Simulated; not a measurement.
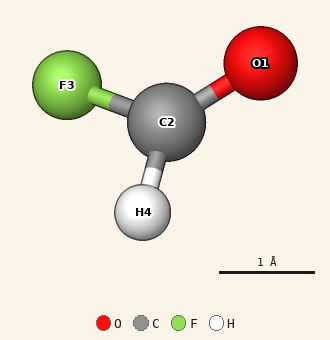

**Figure 1.** The structure as given in the input (ball-and-stick view, seen at a tilt; atoms are numbered from 1 in the order of the input).

## Single-point calculation of CHFO

- system: CHFO
- method: RPA (PBE)/aug-pcseg-1, RKS

## The input
```yaml
basis:
  gaussian:
    orbitals: aug-pcseg-1.json
    ghost_atoms: [{symbol: O, position_ang: [-0.889680, 0.196020, 0.829980]}, {symbol: C, position_ang: [-0.049740, 0.073340, 0.022930]}, {symbol: F, position_ang: [0.584370, -1.090860, -0.181350]}, {symbol: H, position_ang: [0.355050, 0.821510, -0.671560]}]
crystal:
  periodic: [false, false, false]
  atoms:
    - {symbol: O, position_ang: [1.056050, -2.523020, 2.394210]}
    - {symbol: C, position_ang: [0.122840, -3.218580, 2.525390]}
    - {symbol: F, position_ang: [-0.022040, -4.033200, 3.581130]}
    - {symbol: H, position_ang: [-0.748930, -3.335600, 1.867940]}
hamiltonian:
  xc: {name: PBE}
correlation:
  method: rpa
  frozen_orbitals: {C: 1, F: 1, H: 0, O: 1}
```

Hardware: 1 thread of Intel Xeon @ 2.70GHz, 189 GiB of memory available, shared host.

Launched with:
```bash
dft run run.yaml --threads 1 --pin off --max-ram 2610MiB --events-out events.jsonl --progress --plain --runs-dir runs
```

## What the program printed
```
Functional definition: PBE
  name "PBE"
  parameter kappa = 0.804
  parameter beta = 0.06672455060314922
  exchange = pbe_x(kappa = kappa, mu = beta*pi^2/3)
  correlation = pbe_c(beta = beta)
1250 factors; integrals over basis functions are off by at most 9.9e-4 eV
mean field evaluation 1: about -5806.2001 eV, gradient 4.8e1 eV
mean field evaluation 2: about -5806.1980 eV, gradient 4.8e1 eV
mean field evaluation 4: about -5809.2897 eV, gradient 2.5e1 eV
mean field evaluation 8: about -5810.4555 eV, gradient 5.2e-1 eV
mean field evaluation 16: about -5810.4557 eV, gradient 5.2e-5 eV
mean field -5810.45572979 eV, -213.5303096013 hartree, gradient 1.7e-6 eV, S^2 0.000000; 0 other end points of the search recorded, 0 dependent functions left out
3 core orbitals not correlated: weight in the atoms' cores, before any rotation towards them, 1.000 or more for the frozen orbitals, at most 0.000 for the correlated occupied ones
reference -5787.08484033 eV, -212.6714452552 hartree; 9, 9 occupied and 144, 144 virtual orbitals, 1250 factors
Total energy: -5807.66976367 eV, -213.4279272348 hartree
```

## Key numbers

- outcome: converged
- total energy: −213.427927 hartree
- SCF energy: −213.530311 hartree
- correlation energy: −0.756482 hartree
- basis functions: 156
- SCF solution under orbital rotations: stable
- wall time: 9.6 s
- peak memory: 0.3 GiB
